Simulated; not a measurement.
System: U⁵⁺ (Z = 92, 87 electrons), configuration [Rn] 7s1 (high spin). Theory: scalar-relativistic Kohn-Sham, PBEsol, spin-polarised, spherical densities, point nucleus (computed with the in-house radial solver).

Wanted: the radial probability densities P² of 6s up, 7s up and 6p up, each times its occupation.

6s up: outer maximum at 1.31 bohr, ⟨r⟩ = 1.40 bohr, 5 nodes, eigenvalue −104.8 eV; 6p up: outer maximum at 1.53 bohr, ⟨r⟩ = 1.65 bohr, 4 nodes, eigenvalue −76.5 eV; 7s up: outer maximum at 2.69 bohr, ⟨r⟩ = 2.78 bohr, 6 nodes, eigenvalue −42.5 eV.

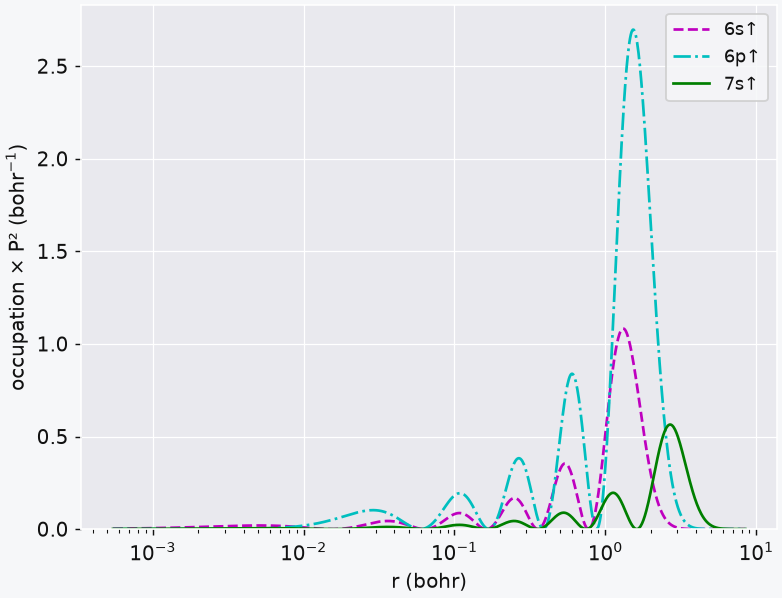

Run time: the run behind this needed 0.39 s (wall time) on one thread (processor not recorded).
